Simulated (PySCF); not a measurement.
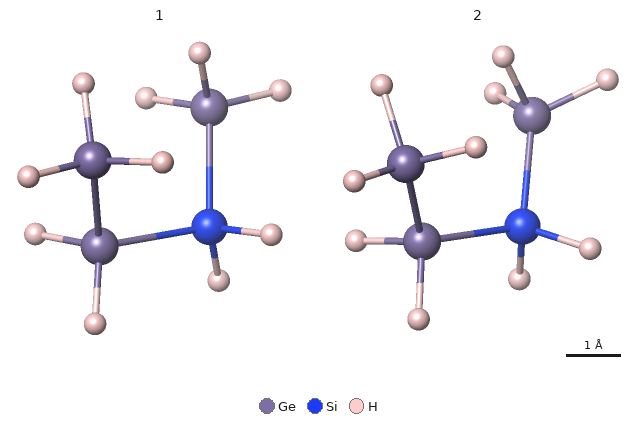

Two geometries of Ge3SiH10, drawn at one scale. One is the start of a relaxation, the other its converged end. The picture is a ball-and-stick view, seen from a free direction.

The calculation used PBE0-D3(BJ)/def2-SVP geometry optimisation, gas phase (PySCF). 

**Which one is relaxed?**

Structure 1 is the relaxed one. The start comes from GFN2-xTB. Its atoms were then displaced at random by about 0.03 Å. The atom that moves furthest after the best rigid fit is an H atom (0.66 Å). Largest moves by element: H 0.66 Å, Ge 0.20 Å, Si 0.17 Å. Among the contacts that change: Ge–Si 2.223 → 2.383 Å, Ge–H 1.413 → 1.539 Å, Ge–H 1.455 → 1.540 Å, Ge–Ge 2.348 → 2.426 Å. Bond angles that change, for instance: H–Ge–H 95.4° → 108.5°, Si–Ge–H 122.7° → 110.2°, Ge–Ge–Si 119.7° → 108.6°. Among other motions, groups turn about Ge–Si by about 30°. After 14 geometry steps the energy has fallen by 21.3 kcal/mol.

Run time: the PBE0-D3(BJ)/def2-SVP geometry optimisation behind this (14 atoms in its input) took 9.6 min of wall time on one thread of Intel Xeon at 2.5 GHz, with a peak memory of 0.88 GiB. The host was shared with other jobs, which can slow a run.
